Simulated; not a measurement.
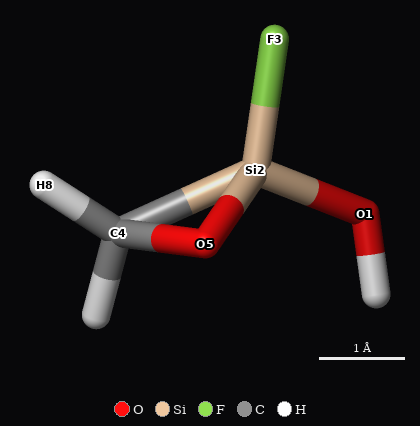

Figure 1. The structure as given in the input (stick view, seen at a tilt; atoms are numbered from 1 in the order of the input).

## CH3FO2Si: single-point calculation

System: CH3FO2Si, SMILES O[Si]1(F)CO1.
Method: RKS r2SCAN-d3bjatm/cc-pVTZ-DK.

The geometry comes from this level: PBE0-D4/def2-TZVP.

The input:
```yaml
crystal:
  periodic: [false, false, false]
  atoms:
    - {symbol: O, position_ang: [-0.166609, 1.155292, 1.523313]}
    - {symbol: Si, position_ang: [0.498506, 0.217800, 0.388455]}
    - {symbol: F, position_ang: [1.969621, -0.037527, 0.887845]}
    - {symbol: C, position_ang: [-0.296831, -0.865608, -0.782998]}
    - {symbol: O, position_ang: [0.240824, 0.507876, -1.188211]}
    - {symbol: H, position_ang: [-1.013019, 1.557954, 1.320281]}
    - {symbol: H, position_ang: [-1.374944, -0.926292, -0.912968]}
    - {symbol: H, position_ang: [0.234552, -1.666694, -1.291516]}
basis:
  gaussian: {orbitals: cc-pVTZ-DK, point_charges: [{charge: 0.50, position_ang: [6.651, -0.260, 0.133]}]}
hamiltonian: {xc: {name: r2SCAN}, dispersion: d3bjatm}
accuracy: high
scf: {lower_state_search: light}
scf: {max_iter: 3}
output: {forces: true}
```

Hardware: 2 threads of Arm Neoverse V1, 23 GiB of memory available, shared host.

Run as:
```bash
dft run in.yaml --threads 2 --pin off --events-out ev --progress --plain --max-ram 4352MiB
```

The program's output:
```
Error: YAML parse error: error: line 17 column 1: duplicate mapping key: scf, set DuplicateKeyPolicy in Options if acceptable
  --> <input>:17:1
   |
15 | accuracy: high
16 | scf: {lower_state_search: light}
17 | scf: {max_iter: 3}
   | ^ duplicate mapping key: scf, set DuplicateKeyPolicy in Options if acceptable
18 | output: {forces: true}
   |
```

Outcome:

| quantity | value |
| --- | --- |
| outcome | refused by the program |

Diagnosis:

The input was spoiled on purpose: key. The program refused the input: “YAML parse error: error: line 17 column 1: duplicate mapping key: scf, set DuplicateKeyPolicy in Options if acceptable --> <input>:17:1 | 15 | accuracy: high 16 | scf: {lower_state_search: light} 17 | scf: {max_iter: 3} | ^ duplicate mapping key: scf, set DuplicateKeyPolicy in Options if acceptable 18 | output: {forces: true} |”

The run behind this (8 atoms in its input) lasted 0.05 s of wall time on 2 threads of Arm Neoverse V1. The machine was shared, and the program was a development build.
